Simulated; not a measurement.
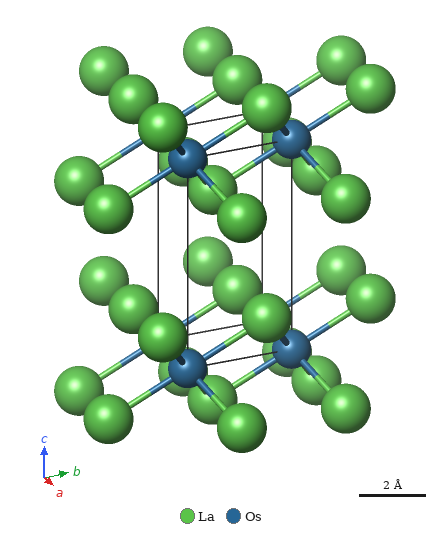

View slightly off an axis, drawn as a ball-and-stick model. Thin lines show the conventional unit cell, with boundary atoms drawn in all their periodic places. The first bonded neighbours in the surrounding cells are also shown.

La2Os, space group P-3m1 (No. 164), a = 4.256 Å, b = 4.256 Å, c = 6.515 Å, α = 90.00°, β = 90.00°, γ = 120.00°. It derives from a structure type filled with these elements by a generator (whether the compound takes this form wasn't checked). Earlier steps of the study may have refined or changed the cell and positions. It was run through an electronic-structure code as a DFT input.

This one geometry was computed with an electronic-structure code (DFT, plane waves, PAW) at three levels of theory: r2SCAN, PBE and LDA.

### Which level gives the highest pressure at this volume, and what does that say about its equilibrium volume?

Highest: PBE (0.0 GPa), which points to the largest equilibrium volume. Lowest, with the smallest volume: LDA (-4.3 GPa). Levels within 0.5 GPa of each other can't be told apart.

### How does the band gap change with the level of theory?

All levels give a metal.

### Collect the results in a table.

| level | cutoff (eV) | k-mesh of the run's cell | gap (eV) | pressure (GPa) |
| --- | --- | --- | --- | --- |
| r2SCAN | 500 | 12×12×8 | metal | -0.7 |
| PBE | 420 | 12×12×8 | metal | 0.0 |
| LDA | 420 | 12×12×8 | metal | -4.3 |

Gaps are taken on the k-mesh, the band path or extra points of each run.

Wall-clock times with 3 atoms in the input: LDA single point, 42 s; PBE single point, 44 s; r2SCAN single point, 64 s. They ran on one thread of Intel Xeon 6975P-C (Granite Rapids). Launch command: `dft run input.yaml --threads 1 --pin off --max-ram 3072MiB --backend cpu --events-out ev --progress --plain --runs-dir out`. The times give a sense of scale, and aren't a controlled comparison. The hosts were shared, and the program was a development build.
